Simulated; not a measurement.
# Al3SiSe: one candidate of a structure search, part 2 of 4

The task: take a trial cell of Al3SiSe to zero force and stress.

DFT PBE, scalar-relativistic, plane waves, PAW.

**3. A loose first relaxation**

Input file input.yaml:

```yaml
crystal:
  lattice:
    - [3.51514324, 0.0, 0.0]
    - [-1.75757162, 3.04420334, 0.0]
    - [0.0, 0.0, 8.14687233]
  atoms:
    - { symbol: Al, position: [0.0, 0.0, 0.0] }
    - { symbol: Al, position: [0.0, 0.0, 0.3369391] }
    - { symbol: Al, position: [0.33333333, 0.66666667, 0.76269067] }
    - { symbol: Si, position: [0.33333333, 0.66666667, 0.47693684] }
    - { symbol: Se, position: [0.66666667, 0.33333333, 0.16846955] }
basis:
  ecutwfc: 420
kpoints:
  mp_grid: { grid: [6, 6, 2] }
hamiltonian:
  xc: pbe
scf:
  occupations: { method: gaussian, width: 0.1 }
  lower_state_search: "off"
output:
  forces: true
  stress: true
  eigenvalues: true
relax:
  adjacent_minimum: "off"
  f_tol: 0.04
  max_steps: 70
  cell: { stress_tol: 0.4 }
```

Started as:

```console
> dft run input.yaml --threads 1 --pin off --max-ram 2560MiB --backend cpu --events-out ev --progress --plain --runs-dir out
```

The log of the run:

```text
Warning: RAYON_NUM_THREADS=1 ignored (pool sized by the plan → 1); use --threads N
Engine: dft, x86_64-unknown-linux-gnu
Pseudopotentials: kind: paw
Pseudopotential: Al, paw, valence charge 3, recommended cutoff 420 eV (normal), Al.paw
Pseudopotential: Si, paw, valence charge 4, recommended cutoff 420 eV (normal), Si.paw
Pseudopotential: Se, paw, valence charge 16, recommended cutoff 420 eV (normal), Se.paw
Functional definition: PBE
  parameter kappa = 0.804
  parameter beta = 0.06672455060314922
  exchange = pbe_x(kappa = kappa, mu = beta*pi^2/3)
  correlation = pbe_c(beta = beta)
Crystal: 5 atoms, lattice volume = 87.178 Å³
Basis set: ecut = 420 eV, 1677 PW (Γ), exchange–correlation on 48×48×120 points (8 copies of the dense FFT grid, shifted against one another)
Bands: 20, of which v1, the nominal top of the filled ones, is band 15 counted from 1 (14 counted from 0)
Symmetry: 6 space group operations
Space group: P3m1 (ITA 156), of the structure as read, at distance tolerance 4.4e-5 Å
k-points: 14 of 72 (time reversal used)
Non-local potential: Al, projectors of the file, l = 0: 2, l = 1: 2, l = 2: 1
Non-local potential: Si, projectors of the file, l = 0: 2, l = 1: 2, l = 2: 2
Non-local potential: Se, projectors of the file, l = 0: 2, l = 1: 2, l = 2: 3, l = 3: 1
PAW form: soft (Blöchl's): semilocal exchange-correlation on the pseudo side does not see the compensation charge
PAW one-centre angular grid: Al, 110 points (default); XC on 64 Gauss nodes
PAW one-centre angular grid: Si, 110 points (default); XC on 64 Gauss nodes
PAW one-centre angular grid: Se, 590 points (default); XC on 64 Gauss nodes
Initial density: superposition of atomic densities (neutral atoms: chi_scale 0, normalization atom), corrected by the library's trained network
Initial wavefunctions: pseudopotential atomic-orbital guess
Functional: x = pbe(κ = 0.804, μ = 0.2195149727645171), c = pbe(β = 0.06672455060314922)
SCF iter   1: F=—  HF=-7715.190810 eV  |F-HF|=—  |Δ(HF+E_count)|=         —  Δρ=4.98e-3  dr2=1.85e-1  ethr=1.77e-3  ⟨swp⟩=6.7  Hψ=1578  notcnv=0
preconditioner: auto → Kerker (q_TF=auto, 2.271 Å⁻¹)  [metal: Δε(μ)=0.016 eV  Ē_g=8.585 eV  σ=0.100 eV  W_gap=0.09  n_scr=22 (ndim 8)  ℏωp=17.3 eV  f_vac=0.000  D(μ)=4.07/eV (n_scr^D=36)]
SCF iter   2: F=—  HF=-7715.175393 eV  |F-HF|=—  |Δ(HF+E_count)|=   1.54e-2  Δρ=2.70e-3  dr2=5.03e-2  ethr=6.39e-4  ⟨swp⟩=1.0  Hψ=392  notcnv=0
SCF iter   3: F=—  HF=-7715.168582 eV  |F-HF|=—  |Δ(HF+E_count)|=   6.81e-3  Δρ=8.96e-4  dr2=6.06e-3  ethr=1.74e-4  ⟨swp⟩=1.6  Hψ=285  notcnv=0
SCF iter   4: F=—  HF=-7715.167767 eV  |F-HF|=—  |Δ(HF+E_count)|=   8.16e-4  Δρ=3.10e-4  dr2=2.15e-4  ethr=2.09e-5  ⟨swp⟩=1.9  Hψ=299  notcnv=0
SCF iter   5: F=—  HF=-7715.167759 eV  |F-HF|=—  |Δ(HF+E_count)|=   7.17e-6  Δρ=8.88e-5  dr2=1.42e-5  ethr=7.40e-7  ⟨swp⟩=2.4  Hψ=360  notcnv=0
SCF iter   6: F=—  HF=-7715.167754 eV  |F-HF|=—  |Δ(HF+E_count)|=   5.83e-6  Δρ=2.65e-5  dr2=1.48e-6  ethr=4.88e-8  ⟨swp⟩=2.0  Hψ=470  notcnv=0  defer=5
SCF iter   7: F=—  HF=-7715.167753 eV  |F-HF|=—  |Δ(HF+E_count)|=   5.13e-7  Δρ=1.32e-5  dr2=3.99e-7  ethr=5.11e-9  ⟨swp⟩=2.0  Hψ=467  notcnv=0  defer=5
SCF iter   8: F=-7715.167753 eV  HF=-7715.167753 eV  |F-HF|=4.57e-9  |Δ(HF+E_count)|=   9.58e-8  Δρ=3.77e-6  dr2=1.84e-8  ethr=3.45e-10  ⟨swp⟩=5.2  Hψ=1251  notcnv=0
SCF 1 converged in 8 iterations: F = -7715.167753 eV  dr2 = 1.84e-8
relax step   1: F+E_penalty+E_count = -7715.16775303 eV  Δ(F+E_penalty+E_count) = +0.000e0 eV  max|allowed force component| = 3.000e0 eV/Å  Δτ_max = 0.0000 Å  P = +19.873 GPa  Ω = 87.178 Å³  (8 SCF iters, dr2 threshold 1.00e-7 eV, accepted)
Crystal: 5 atoms, lattice volume = 94.593 Å³
Basis set: ecut = 420 eV, 1835 PW (Γ), exchange–correlation on 48×48×120 points (8 copies of the dense FFT grid, shifted against one another)
Initial density: handed on by an earlier stage of this run
Initial wavefunctions: those handed on with the density
iter 1 solved again at ethr=2.49e-3 eV; its pass at ethr=3.10e-3 eV (dr2=7.23e-1 eV) is discarded
SCF iter   1: F=—  HF=-7716.712539 eV  |F-HF|=—  |Δ(HF+E_count)|=         —  Δρ=1.26e-2  dr2=7.23e-1  ethr=2.49e-3  ⟨swp⟩=1.0  Hψ=1886  notcnv=0
preconditioner: auto → Kerker (q_TF=auto, 2.240 Å⁻¹)  [metal: Δε(μ)=0.074 eV  Ē_g=8.129 eV  σ=0.100 eV  W_gap=0.37  n_scr=24 (ndim 8)  ℏωp=16.6 eV  f_vac=0.000  D(μ)=1.27/eV (n_scr^D=4)]
SCF iter   2: F=—  HF=-7716.634240 eV  |F-HF|=—  |Δ(HF+E_count)|=   7.83e-2  Δρ=6.63e-3  dr2=1.88e-1  ethr=2.49e-3  ⟨swp⟩=1.5  Hψ=291  notcnv=0
SCF iter   3: F=—  HF=-7716.613149 eV  |F-HF|=—  |Δ(HF+E_count)|=   2.11e-2  Δρ=1.41e-3  dr2=3.10e-3  ethr=6.48e-4  ⟨swp⟩=2.4  Hψ=442  notcnv=0  defer=6
SCF iter   4: F=—  HF=-7716.611900 eV  |F-HF|=—  |Δ(HF+E_count)|=   1.25e-3  Δρ=7.49e-4  dr2=6.52e-4  ethr=1.07e-5  ⟨swp⟩=2.0  Hψ=498  notcnv=0  defer=6
SCF iter   5: F=—  HF=-7716.611757 eV  |F-HF|=—  |Δ(HF+E_count)|=   1.44e-4  Δρ=3.38e-4  dr2=2.45e-4  ethr=2.25e-6  ⟨swp⟩=2.6  Hψ=468  notcnv=0  defer=6
SCF iter   6: F=—  HF=-7716.611631 eV  |F-HF|=—  |Δ(HF+E_count)|=   1.26e-4  Δρ=1.01e-4  dr2=3.68e-5  ethr=8.43e-7  ⟨swp⟩=2.7  Hψ=488  notcnv=0  defer=6
SCF iter   7: F=—  HF=-7716.611623 eV  |F-HF|=—  |Δ(HF+E_count)|=   7.12e-6  Δρ=1.83e-5  dr2=1.14e-6  ethr=1.27e-7  ⟨swp⟩=2.2  Hψ=450  notcnv=0  defer=6
SCF iter   8: F=-7716.611623 eV  HF=-7716.611624 eV  |F-HF|=9.96e-8  |Δ(HF+E_count)|=   2.15e-8  Δρ=4.36e-6  dr2=9.28e-8  ethr=1.72e-9  ⟨swp⟩=7.6  Hψ=1332  notcnv=0
SCF 2 converged in 8 iterations: F = -7716.611623 eV  dr2 = 9.28e-8
relax step   2: F+E_penalty+E_count = -7716.61162341 eV  Δ(F+E_penalty+E_count) = -1.444e0 eV  max|allowed force component| = 1.223e0 eV/Å  Δτ_max = 0.1653 Å  P = +7.448 GPa  Ω = 94.593 Å³  energy of the carried Pulay correction = -1.822e-3 eV  (8 SCF iters, dr2 threshold 5.00e-7 eV, accepted)
Crystal: 5 atoms, lattice volume = 98.321 Å³
Basis set: ecut = 420 eV, 1871 PW (Γ), exchange–correlation on 48×48×120 points (8 copies of the dense FFT grid, shifted against one another)
iter 1 solved again at ethr=1.09e-3 eV; its pass at ethr=3.10e-3 eV (dr2=3.15e-1 eV) is discarded
SCF iter   1: F=—  HF=-7716.990996 eV  |F-HF|=—  |Δ(HF+E_count)|=         —  Δρ=7.53e-3  dr2=3.15e-1  ethr=1.09e-3  ⟨swp⟩=1.0  Hψ=2133  notcnv=0
preconditioner: auto → Resta (q_TF=auto, 2.226 Å⁻¹)  ε∞=5.3  [insulator: Δε(μ)=0.241 eV  Ē_g=7.902 eV  σ=0.100 eV  W_gap=0.86  n_scr=24 (ndim 8)  ℏωp=16.3 eV  f_vac=0.000  D(μ)=0.97/eV (n_scr^D=2)  ε∞_Penn≈5.3]
SCF iter   2: F=—  HF=-7716.947960 eV  |F-HF|=—  |Δ(HF+E_count)|=   4.30e-2  Δρ=3.85e-3  dr2=4.45e-2  ethr=1.09e-3  ⟨swp⟩=2.2  Hψ=385  notcnv=0
preconditioner: auto → Kerker (q_TF=auto, 2.226 Å⁻¹)  [metal: Δε(μ)=0.110 eV  Ē_g=7.887 eV  σ=0.100 eV  W_gap=0.48  n_scr=24 (ndim 8)  ℏωp=16.3 eV  f_vac=0.000  D(μ)=2.19/eV (n_scr^D=4)]
SCF iter   3: F=—  HF=-7716.943153 eV  |F-HF|=—  |Δ(HF+E_count)|=   4.81e-3  Δρ=2.43e-3  dr2=1.41e-2  ethr=1.53e-4  ⟨swp⟩=1.0  Hψ=384  notcnv=0
SCF iter   4: F=—  HF=-7716.940340 eV  |F-HF|=—  |Δ(HF+E_count)|=   2.81e-3  Δρ=5.42e-4  dr2=1.04e-3  ethr=4.87e-5  ⟨swp⟩=2.9  Hψ=495  notcnv=0
SCF iter   5: F=—  HF=-7716.940001 eV  |F-HF|=—  |Δ(HF+E_count)|=   3.39e-4  Δρ=2.81e-4  dr2=2.74e-4  ethr=3.58e-6  ⟨swp⟩=2.1  Hψ=428  notcnv=0
SCF iter   6: F=—  HF=-7716.939936 eV  |F-HF|=—  |Δ(HF+E_count)|=   6.45e-5  Δρ=1.05e-4  dr2=4.11e-5  ethr=9.44e-7  ⟨swp⟩=1.7  Hψ=334  notcnv=0
SCF iter   7: F=—  HF=-7716.939935 eV  |F-HF|=—  |Δ(HF+E_count)|=   8.62e-7  Δρ=2.43e-5  dr2=2.33e-6  ethr=1.42e-7  ⟨swp⟩=2.6  Hψ=370  notcnv=0
SCF iter   8: F=-7716.939935 eV  HF=-7716.939935 eV  |F-HF|=4.48e-8  |Δ(HF+E_count)|=   1.68e-7  Δρ=7.04e-6  dr2=8.73e-8  ethr=1.72e-9  ⟨swp⟩=9.1  Hψ=1500  notcnv=0
SCF 3 converged in 8 iterations: F = -7716.939935 eV  dr2 = 8.73e-8
relax step   3: F+E_penalty+E_count = -7716.93993513 eV  Δ(F+E_penalty+E_count) = -3.283e-1 eV  max|allowed force component| = 1.590e-1 eV/Å  Δτ_max = 0.0982 Å  P = +2.293 GPa  Ω = 98.321 Å³  energy of the carried Pulay correction = -2.683e-3 eV  (8 SCF iters, dr2 threshold 5.00e-7 eV, accepted)
Crystal: 5 atoms, lattice volume = 101.037 Å³
Basis set: ecut = 420 eV, 1957 PW (Γ), exchange–correlation on 48×48×120 points (8 copies of the dense FFT grid, shifted against one another)
iter 1 solved again at ethr=1.74e-4 eV; its pass at ethr=3.10e-3 eV (dr2=5.04e-2 eV) is discarded
SCF iter   1: F=—  HF=-7716.972609 eV  |F-HF|=—  |Δ(HF+E_count)|=         —  Δρ=2.49e-3  dr2=5.05e-2  ethr=1.74e-4  ⟨swp⟩=1.0  Hψ=1887  notcnv=0
preconditioner: auto → Resta (q_TF=auto, 2.216 Å⁻¹)  ε∞=5.3  [insulator: Δε(μ)=0.203 eV  Ē_g=7.766 eV  σ=0.100 eV  W_gap=0.83  n_scr=24 (ndim 8)  ℏωp=16.1 eV  f_vac=0.000  D(μ)=1.11/eV (n_scr^D=4)  ε∞_Penn≈5.3]
SCF iter   2: F=—  HF=-7716.965179 eV  |F-HF|=—  |Δ(HF+E_count)|=   7.43e-3  Δρ=8.43e-4  dr2=2.34e-3  ethr=1.74e-4  ⟨swp⟩=1.9  Hψ=307  notcnv=0
SCF iter   3: F=—  HF=-7716.964547 eV  |F-HF|=—  |Δ(HF+E_count)|=   6.33e-4  Δρ=5.03e-4  dr2=5.13e-4  ethr=8.08e-6  ⟨swp⟩=2.2  Hψ=450  notcnv=0
SCF iter   4: F=—  HF=-7716.964436 eV  |F-HF|=—  |Δ(HF+E_count)|=   1.11e-4  Δρ=2.39e-4  dr2=8.85e-5  ethr=1.77e-6  ⟨swp⟩=2.4  Hψ=483  notcnv=0
SCF iter   5: F=—  HF=-7716.964379 eV  |F-HF|=—  |Δ(HF+E_count)|=   5.64e-5  Δρ=4.98e-5  dr2=3.59e-6  ethr=3.05e-7  ⟨swp⟩=2.5  Hψ=404  notcnv=0
SCF iter   6: F=—  HF=-7716.964380 eV  |F-HF|=—  |Δ(HF+E_count)|=   1.18e-6  Δρ=2.03e-5  dr2=1.93e-6  ethr=1.72e-9  ⟨swp⟩=8.4  Hψ=1659  notcnv=0
SCF iter   7: F=-7716.964380 eV  HF=-7716.964380 eV  |F-HF|=2.71e-8  |Δ(HF+E_count)|=   1.32e-7  Δρ=9.82e-6  dr2=1.95e-7  ethr=1.72e-9  ⟨swp⟩=3.1  Hψ=1125  notcnv=0
SCF 4 converged in 7 iterations: F = -7716.964380 eV  dr2 = 1.95e-7
relax step   4: F+E_penalty+E_count = -7716.96438021 eV  Δ(F+E_penalty+E_count) = -2.445e-2 eV  max|allowed force component| = 4.992e-2 eV/Å  Δτ_max = 0.0115 Å  P = +0.086 GPa  Ω = 101.037 Å³  energy of the carried Pulay correction = -3.289e-3 eV  (7 SCF iters, dr2 threshold 5.00e-7 eV, accepted)
Crystal: 5 atoms, lattice volume = 101.114 Å³
Basis set: ecut = 420 eV, 1963 PW (Γ), exchange–correlation on 48×48×120 points (8 copies of the dense FFT grid, shifted against one another)
iter 1 solved again at ethr=1.17e-6 eV; its pass at ethr=3.10e-3 eV (dr2=3.39e-4 eV) is discarded
SCF iter   1: F=—  HF=-7716.964765 eV  |F-HF|=—  |Δ(HF+E_count)|=         —  Δρ=3.00e-4  dr2=3.41e-4  ethr=1.17e-6  ⟨swp⟩=2.3  Hψ=1784  notcnv=0
preconditioner: auto → Resta (q_TF=auto, 2.216 Å⁻¹)  ε∞=5.3  [insulator: Δε(μ)=0.159 eV  Ē_g=7.744 eV  σ=0.100 eV  W_gap=0.74  n_scr=24 (ndim 8)  ℏωp=16.1 eV  f_vac=0.000  D(μ)=1.38/eV (n_scr^D=4)  ε∞_Penn≈5.3]
SCF iter   2: F=—  HF=-7716.964725 eV  |F-HF|=—  |Δ(HF+E_count)|=   4.10e-5  Δρ=1.43e-4  dr2=3.41e-5  ethr=1.17e-6  ⟨swp⟩=1.7  Hψ=300  notcnv=0
SCF iter   3: F=—  HF=-7716.964676 eV  |F-HF|=—  |Δ(HF+E_count)|=   4.86e-5  Δρ=8.10e-5  dr2=6.85e-6  ethr=1.18e-7  ⟨swp⟩=1.6  Hψ=297  notcnv=0
SCF iter   4: F=—  HF=-7716.964675 eV  |F-HF|=—  |Δ(HF+E_count)|=   4.83e-7  Δρ=2.42e-5  dr2=1.09e-6  ethr=2.36e-8  ⟨swp⟩=2.1  Hψ=406  notcnv=0
SCF iter   5: F=-7716.964675 eV  HF=-7716.964675 eV  |F-HF|=8.80e-9  |Δ(HF+E_count)|=   9.31e-8  Δρ=5.93e-6  dr2=5.26e-8  ethr=5.37e-10  ⟨swp⟩=4.1  Hψ=1312  notcnv=0
SCF 5 converged in 5 iterations: F = -7716.964675 eV  dr2 = 5.26e-8
relax step   5: F+E_penalty+E_count = -7716.96467528 eV  Δ(F+E_penalty+E_count) = -2.951e-4 eV  max|allowed force component| = 1.792e-2 eV/Å  Δτ_max = 0.0057 Å  P = +0.027 GPa  Ω = 101.114 Å³  energy of the carried Pulay correction = -3.306e-3 eV  (5 SCF iters, dr2 threshold 1.56e-7 eV, accepted)
Basis set: ecut = 420 eV, 1963 PW (Γ), exchange–correlation on 50×50×128 points (8 copies of the dense FFT grid, shifted against one another)
Initial wavefunctions: pseudopotential atomic-orbital guess (no wavefunctions were taken with the density)
iter 1 solved again at ethr=2.15e-7 eV; its pass at ethr=3.10e-3 eV (dr2=6.22e-5 eV) is discarded
SCF iter   1: F=—  HF=-7716.971416 eV  |F-HF|=—  |Δ(HF+E_count)|=         —  Δρ=7.53e-4  dr2=1.64e-5  ethr=2.15e-7  ⟨swp⟩=2.8  Hψ=2208  notcnv=0
preconditioner: auto → Resta (q_TF=auto, 2.216 Å⁻¹)  ε∞=5.3  [insulator: Δε(μ)=0.150 eV  Ē_g=7.744 eV  σ=0.100 eV  W_gap=0.71  n_scr=24 (ndim 8)  ℏωp=16.1 eV  f_vac=0.000  D(μ)=1.44/eV (n_scr^D=4)  ε∞_Penn≈5.3]
SCF iter   2: F=—  HF=-7716.973531 eV  |F-HF|=—  |Δ(HF+E_count)|=   2.11e-3  Δρ=3.81e-4  dr2=4.10e-6  ethr=5.67e-8  ⟨swp⟩=2.5  Hψ=389  notcnv=0
SCF iter   3: F=—  HF=-7716.974252 eV  |F-HF|=—  |Δ(HF+E_count)|=   7.21e-4  Δρ=1.25e-5  dr2=1.78e-7  ethr=1.41e-8  ⟨swp⟩=2.0  Hψ=394  notcnv=0
SCF iter   4: F=—  HF=-7716.974252 eV  |F-HF|=—  |Δ(HF+E_count)|=   5.18e-7  Δρ=2.82e-6  dr2=1.82e-8  ethr=6.12e-10  ⟨swp⟩=2.0  Hψ=319  notcnv=0
SCF iter   5: F=-7716.974252 eV  HF=-7716.974252 eV  |F-HF|=8.19e-10  |Δ(HF+E_count)|=   4.12e-9  Δρ=9.22e-7  dr2=2.10e-9  ethr=1.10e-11  ⟨swp⟩=4.9  Hψ=1027  notcnv=0
SCF 6 converged in 5 iterations: F = -7716.974252 eV  dr2 = 2.10e-9
relax step   6: F+E_penalty+E_count = -7716.97425205 eV  Δ(F+E_penalty+E_count) = -9.577e-3 eV  max|allowed force component| = 1.782e-2 eV/Å  Δτ_max = 0.0000 Å  P = +0.135 GPa  Ω = 101.114 Å³  stress off target by 2.35e-1 GPa  SCF on the basis re-selected at this cell (its energy is not comparable with the rows above)  (5 SCF iters)
basis re-selected at this cell: Δ(F+E_penalty+E_count) = -9.577e-3 eV, ΔP = +0.107 GPa vs the last step (what re-selecting the basis moved, of the pressure what is left beyond the Pulay correction that the steps carried, after the strain that the cell walked since its last selection, with what the two solves' SCF thresholds leave and, on support functions, any second-order correction that the steps lacked; it is no measure of the basis error at this ecutwfc). The dense FFT grid was sized anew with the basis: this SCF ran on 25×25×64 points, the steps before it on 24×24×60, so part of this shift can come from that change (see relax.cell in the input reference). This SCF's stress stands 2.35e-1 GPa from its target on what of the cell is left free (relax.cell.stress_tol is 4.00e-1 GPa) and its largest allowed force component is 1.78e-2 eV/Å (relax.f_tol is 4.00e-2 eV/Å): within both
SCF converged after 5 iterations
Free energy (F): -7716.974252 eV
Harris-Foulkes:  -7716.974252 eV  (|F-HF|=8.19e-10)
Internal energy: -7716.967031 eV  (E = F + TS)
E sigma→0 (E₀):  -7716.970642 eV
Entropy (-TS):   -0.007221 eV (-1.444 meV/atom)
Fermi energy:    7.179095 eV
--- Per-component energies (eV) ---
  E_band       = -377.911117
  E_kinetic    = 222.913785
  E_local      = -3862.413820  (includes V_loc(G=0)·N_el)
  E_nonlocal   = -537.943295
  E_hartree    = 1911.457367
  E_xc         = -276.576338
  E_vxc        = -229.155130  (∫ρ·V_xc dr)
  E_paw        = -3825.682157  (= ΣΔE_a)
  E_vpaw       = 205.774273  (= ΣTr[D̂ρ^β])
  E_aug_tail   = -0.000592  (compensation charges beyond the density's cutoff)
  E_ewald      = -1348.721981
  E_smearing   = -0.007221  (= −TS)
  E_closure    = -0.000000  (closes the sum)
  Σ components = -7716.974252   (vs F -7716.974252, Δ=0.00e0)
--- Forces (eV/Å), atoms counted from 1 ---
  atom   1  Al     0.00000000     0.00000000     0.01782656
  atom   2  Al    -0.00000000     0.00000000     0.01655666
  atom   3  Al     0.00000000     0.00000000    -0.01769459
  atom   4  Si     0.00000000     0.00000000    -0.00393133
  atom   5  Se    -0.00000000    -0.00000000    -0.01273322
  max |Σ_I F_I| component: 2.41e-5 eV/Å
--- Stress (GPa, compression-positive) ---
        0.084603       0.000000      -0.000000
        0.000000       0.084603       0.000000
       -0.000000       0.000000       0.234782
  P = ⅓ Tr σ = 0.1347 GPa (1.347 kbar)
--- Band table (eV; the first three rows and the last of 14) ---
  k-point 0: bands = ["-41.3196", "-41.3136", "-41.3136", "-41.2908", "-41.2908", "-7.9010", "-2.8751", "-1.5175", "2.3586", "2.7667", "5.4726", "5.4726", "8.6909", "9.1196", "9.1196", "9.8938", "11.2968", "11.2968", "11.8057", "12.2240"]
  k-point 1: bands = ["-41.3196", "-41.3136", "-41.3136", "-41.2908", "-41.2908", "-7.8994", "-3.0608", "-0.7202", "0.4526", "5.1423", "5.4730", "5.4730", "6.8241", "9.1378", "9.1378", "10.0510", "11.0969", "11.0969", "12.1304", "12.1304"]
  k-point 2: bands = ["-41.3194", "-41.3137", "-41.3136", "-41.2908", "-41.2905", "-7.6400", "-2.5082", "-1.1299", "2.5667", "2.7404", "4.0307", "5.0284", "6.9682", "8.5141", "8.5240", "9.5088", "9.9644", "10.3988", "11.3073", "11.8900"]
  k-point 13: bands = ["-41.3188", "-41.3140", "-41.3139", "-41.2900", "-41.2899", "-6.3971", "-0.0017", "0.1934", "1.4854", "2.1321", "2.5070", "4.0737", "4.4283", "4.8457", "4.9709", "5.8242", "6.9198", "11.2469", "11.4034", "11.7414"]
--- Relaxed structure (5 steps of the walk, 5 accepted, 1 SCFs on fresh bases) ---
  F+E_penalty+E_count = -7716.97425205 eV   max|allowed force component| = 1.782e-2 eV/Å   (the final SCF, on the basis selected at the relaxed cell)
  cell:  # Å, volume = 101.1141 Å³
    - [3.590668575504736, 4.071455690389513e-33, 2.0357278451947565e-34]
    - [-1.795334287752368, 3.109610202957584, -3.098872841780762e-33]
    - [4.718104990716541e-34, -8.020778484218119e-33, 9.055876141853707]
  atoms:
    - { symbol: Al, position: [1.4802973709920953e-17, -5.181040782962699e-17, -0.033363721414104666] }
    - { symbol: Al, position: [1.4802973709920953e-17, -5.181040782962699e-17, 0.35099523652266745] }
    - { symbol: Al, position: [0.33333333333333337, 0.6666666666666667, 0.7716859544715066] }
    - { symbol: Si, position: [0.33333333333333337, 0.6666666666666667, 0.5050461030423546] }
    - { symbol: Se, position: [0.6666666666666667, 0.33333333333333326, 0.15067258737757644] }
```

Run time: 38 s. Hardware: 1 thread of Intel Xeon at 2.50GHz (Skylake/Cascade Lake), shared host; peak memory 0.36 GiB.

Relaxation path:

```
step  energy from step 1 (eV/cell)  largest force component (eV/Å)  pressure (GPa)  volume (Å³)
   1                        0.0000                          3.0001           19.87        87.18
   2                       -1.4439                          1.2229            7.45        94.59
   3                       -1.7722                          0.1590            2.29        98.32
   4                       -1.7966                          0.0499            0.09       101.04
   5                       -1.7969                          0.0179            0.03       101.11
   6                       -1.8065                          0.0178            0.13       101.11
```

Step 1 is the start. Step 6 repeats the geometry before it on a plane-wave basis chosen anew for that cell, so its energy need not be comparable with the rows above.

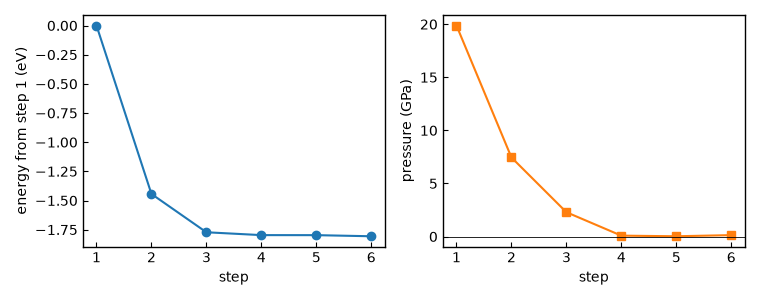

Energy and pressure along the relaxation.

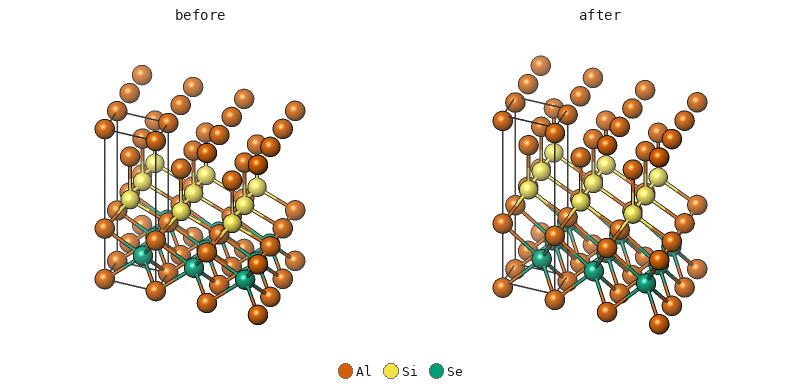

The structure before (left) and after (right) the relaxation, drawn at the same scale.

|  | before | after | change |
| --- | --- | --- | --- |
| a (Å) | 3.515 | 3.591 | +2.1 % |
| b (Å) | 3.515 | 3.591 | +2.1 % |
| c (Å) | 8.147 | 9.056 | +11.2 % |
| volume (Å³/atom) | 17.44 | 20.22 | +16.0 % |
| shortest distance (Å) | 2.328 | 2.415 | +3.7 % |
| space group (0.01 Å) | P3m1 | P3m1 | same |

Forces and stress were held to the start's 6 operations: a distortion of lower symmetry was not tested.

(Part 2 of 4 ends here.)
